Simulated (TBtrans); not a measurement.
# Eigenchannels: Si chain with CO on top of one atom

The transmission of a Si chain with CO on top of one atom is taken apart here into eigenchannels, independent ways through the junction (PBE in SIESTA and TBtrans, DZP basis). They are numbered by size at each energy, so that one number can stand for different waves at different energies. The atoms stand where they were built, without relaxation. Both spins are treated alike.

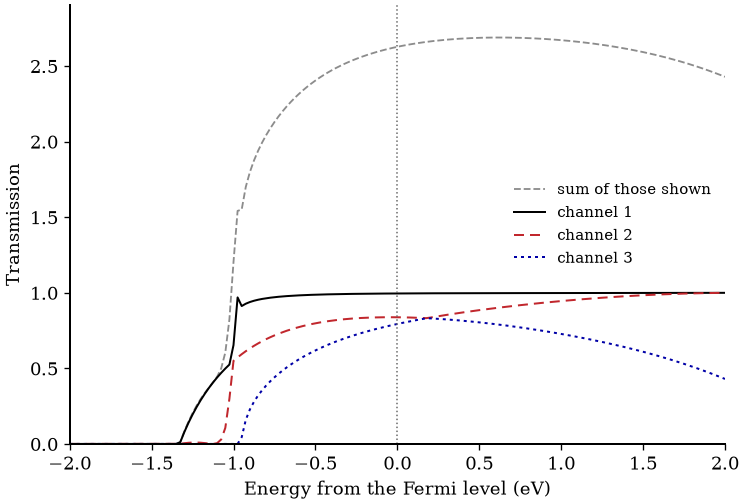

At the Fermi level channel 1, channel 2 and channel 3 pass 1.00, 0.84 and 0.79 of an electron wave for each spin. In this window channel 2 passes more than a tenth only from −1.05 eV on. The leads are straight, evenly spaced chains, which a free chain of such atoms needn't be.

Values given without a source come from calculations.

The run (TBtrans, transmission, PBE, Si13CO, 15 atoms, k-mesh 1×1×2, basis DZP, transverse mesh 1×1) took 2.1 s on 2 MPI ranks of Arm Neoverse V1, shared host. The earlier runs whose files it reads are not counted.
